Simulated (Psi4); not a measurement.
# HF/3-21G run of C3H6O (cyclopropanol)

Aim: the energy change on altering one bond length of C3H6O (cyclopropanol) at HF/3-21G, from 2 runs. 

The results are computed with Psi4 1.11.

1 further run of the same task is left out (set aside as unsound or not needed).

**1. The system as given**

C3H6O: 10 atoms, total charge 0, spin state singlet. SMILES: `OC1CC1`. Geometry: relaxed at PBE0-D4/def2-TZVP. This is one conformer, not always the lowest.

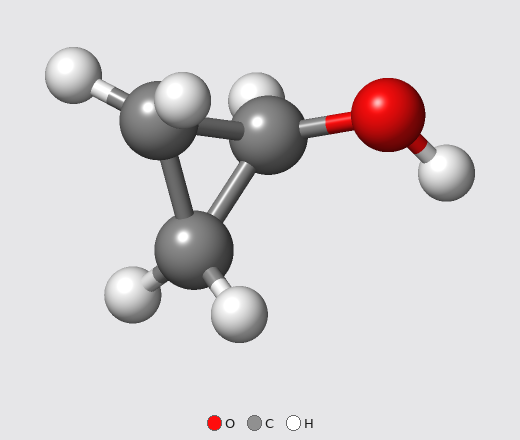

Viewed from a chosen angle; oxygen red, carbon grey, hydrogen white.

**2. Energy and gradient at HF/3-21G**

Input file c3h6o.json:

```json
{
 "schema_name": "qcschema_input",
 "schema_version": 1,
 "molecule": {
  "schema_name": "qcschema_molecule",
  "schema_version": 2,
  "symbols": ["O", "C", "C", "C", "H", "H", "H", "H", "H", "H"],
  "geometry": [-1.19001723, 1.9361189, -2.32186869, -1.04210837, 0.67648416, -0.01553355, 0.34886234, -1.77981965, 0.13577682, 1.48821601, 0.60588399, 1.19030069, -2.3867241, 1.05936157, -3.36936278, -2.67324437, 0.92366034, 1.21195695, -0.32270853, -3.21211867, 1.4344722, 1.14963379, -2.49203853, -1.60800575, 1.61467649, 0.82887167, 3.21973427, 3.01341397, 1.45357734, 0.12254874],
  "molecular_charge": 0,
  "molecular_multiplicity": 1,
  "fix_symmetry": "c1",
  "fix_com": true,
  "fix_orientation": true
 },
 "driver": "gradient",
 "model": {
  "method": "scf",
  "basis": "3-21G"
 },
 "keywords": {
  "puream": true,
  "e_convergence": 1e-09,
  "d_convergence": 1e-08,
  "scf_type": "pk",
  "scf_properties": ["WIBERG_LOWDIN_INDICES", "QUADRUPOLE", "MAYER_INDICES"]
 }
}
```

On the command line:

```sh
psi4 --qcschema c3h6o.json -n 1 --memory 2200MB
```

stdout:

```text
[...]
  Running in c1 symmetry.
[...]
  Nuclear repulsion =  124.895450674155171
[...]
  Multiplicity = 1
[...]
  Nalpha       = 16
  Nbeta        = 16
[...]
    Number of basis functions: 48
[...]
   @RHF iter   1:  -190.76188101520373   -4.01591e-01   7.47067e-03 ADIIS/DIIS
[...]
   @RHF iter  11:  -190.83109237521151   -4.54747e-13   4.37132e-09 DIIS
[...]
    Orbital Energies [Eh]
    ---------------------
    Doubly Occupied:
       1A    -20.447758     2A    -11.227437     3A    -11.169842
       4A    -11.167635     5A     -1.367411     6A     -1.140472
       7A     -0.830996     8A     -0.808972     9A     -0.710920
      10A     -0.655957    11A     -0.606172    12A     -0.546142
      13A     -0.514504    14A     -0.493175    15A     -0.416790
      16A     -0.398236
[...]
  @RHF Final Energy:  -190.83109237521151
   => Energetics <=
    Nuclear Repulsion Energy =            124.8954506741551711
    One-Electron Energy =                -506.4482473060111829
    Two-Electron Energy =                 190.7217042566445286
    Total Energy =                       -190.8310923752115116
[...]
 Multipole Moments:
 ------------------------------------------------------------------------------------
     Multipole            Electronic (a.u.)      Nuclear  (a.u.)        Total (a.u.)
 ------------------------------------------------------------------------------------
 L = 1.  Multiply by 2.5417464519 to convert [e a0] to [Debye]
 Dipole X            :          3.9721939           -4.3552707           -0.3830768
 Dipole Y            :        -11.6927059           11.0655559           -0.6271500
 Dipole Z            :          9.8259708           -9.7003421            0.1256287
 Magnitude           :                                                    0.7455518
 L = 2.  Multiply by 1.3450342976 to convert [e a0^2] to [Debye ang]
 Quadrupole XX       :        -74.8647528           57.8203481          -17.0444047
 Quadrupole XY       :         22.7104064          -22.0846297            0.6257767
[...]
  -Total Gradient:
     Atom            X                  Y                   Z
    ------   -----------------  -----------------  -----------------
       1       -0.000782025612    -0.005380266645     0.012350084795
       2        0.012303882091    -0.001272016704    -0.023305165631
       3       -0.000201149216     0.019481185214     0.004622472777
       4       -0.014344337059    -0.009740103178    -0.009236967322
       5        0.003688636887    -0.000837018945     0.008408713371
       6       -0.008611967259     0.002254762545     0.004932233376
       7       -0.002604268149    -0.006176500632     0.005014686453
       8        0.002816726658    -0.003024050709    -0.006949773240
       9        0.000535518574     0.001413823136     0.007965331737
      10        0.007198983085     0.003280185917    -0.003801616313
[...]
```

It took 2.3 s on 1 thread of AMD EPYC 7R43 (Zen 3), shared host; peak memory 0.19 GiB.

**3. The distorted shape: a single-point energy at HF/3-21G**

Input file c3h6o.xyz:

```xyz
10
C3H6O
O     -0.500239     1.004927    -1.326127
C     -0.421969     0.338357    -0.105667
C      0.314101    -0.961463    -0.025597
C      0.917021     0.300997     0.532433
H     -1.133509     0.540967    -1.880437
H     -1.414620     0.488780     0.641340
H     -0.041279    -1.719403     0.661643
H      0.737851    -1.338353    -0.948367
H      0.983941     0.418997     1.606363
H      1.724121     0.749577    -0.032597
```

Input file c3h6o.py:

```python
import psi4

psi4.set_memory(2200000000)
psi4.set_num_threads(1)
psi4.core.set_output_file('output.dat', False)

with open('c3h6o.xyz') as f:
    atoms = ''.join(f.readlines()[2:])
mol = psi4.geometry('0 1\n' + atoms + 'symmetry c1\nno_reorient\nno_com')

psi4.set_options(dict(basis='3-21G', puream=True, e_convergence=1e-09, d_convergence=1e-08, scf_type='pk'))

e = psi4.energy('hf')
print(f'total energy {e:.8f} hartree = {e * 27.211386:.5f} eV')
```

On the command line:

```sh
python c3h6o.py
```

output.dat, shortened:

```text
[...]
  Running in c1 symmetry.
[...]
  Nuclear repulsion =  124.194797137071689
[...]
  Multiplicity = 1
[...]
  Nalpha       = 16
  Nbeta        = 16
[...]
    Number of basis functions: 48
[...]
   @RHF iter   1:  -190.74378756771065   -4.79772e-01   7.58038e-03 DIIS/ADIIS
[...]
   @RHF iter  11:  -190.81569998547457   -1.05160e-12   4.94265e-09 DIIS
[...]
    Orbital Energies [Eh]
    ---------------------
    Doubly Occupied:
       1A    -20.452313     2A    -11.245538     3A    -11.172448
       4A    -11.169938     5A     -1.370231     6A     -1.141423
       7A     -0.832356     8A     -0.794472     9A     -0.700375
      10A     -0.655182    11A     -0.603738    12A     -0.541811
      13A     -0.516020    14A     -0.490753    15A     -0.414814
      16A     -0.396360
[...]
  @RHF Final Energy:  -190.81569998547457
   => Energetics <=
    Nuclear Repulsion Energy =            124.1947971370716886
    One-Electron Energy =                -505.0254501164399699
    Two-Electron Energy =                 190.0149529938937008
    Total Energy =                       -190.8156999854745663
[...]
 Multipole Moments:
 ------------------------------------------------------------------------------------
     Multipole            Electronic (a.u.)      Nuclear  (a.u.)        Total (a.u.)
 ------------------------------------------------------------------------------------
 L = 1.  Multiply by 2.5417464519 to convert [e a0] to [Debye]
 Dipole X            :         -3.5505362            3.2305076           -0.3200286
 Dipole Y            :        -10.5615249            9.9160109           -0.6455140
 Dipole Z            :         15.5000110          -15.4089345            0.0910764
 Magnitude           :                                                    0.7262242
[...]
```

On the terminal:

```text
total energy -190.81569999 hartree = -5192.35967 eV
```

Wall time 1.8 s (1 thread of AMD EPYC 7R43 (Zen 3), shared host); peak memory 0.18 GiB.

**4. Results**

Level: HF/3-21G.

| quantity | value |
| --- | --- |
| first shape: total energy | -190.83109 Eh |
| first shape: dipole moment | 1.90 D |
| first shape: HOMO energy | -10.84 eV |
| first shape: LUMO energy | 7.15 eV |
| first shape: HOMO–LUMO gap | 17.98 eV |
| first shape: largest force on an atom | 1.357 eV/Å |
| distorted shape: total energy | -190.81570 Eh |
| distorted shape: dipole moment | 1.85 D |
| distorted shape: HOMO energy | -10.79 eV |
| distorted shape: LUMO energy | 6.67 eV |
| distorted shape: HOMO–LUMO gap | 17.46 eV |
| energy change with the C2–H6 bond stretched from 1.088 to 1.251 Å | 0.419 eV |

What this shows: With the C2–H6 bond stretched from 1.088 to 1.251 Å the energy rises by 0.42 eV (9.7 kcal/mol). The first shape isn't relaxed at this level, so the change isn't measured from a minimum. The largest force (first shape) is 1.36 eV/Å: the shape isn't a stationary point for this species at this level.
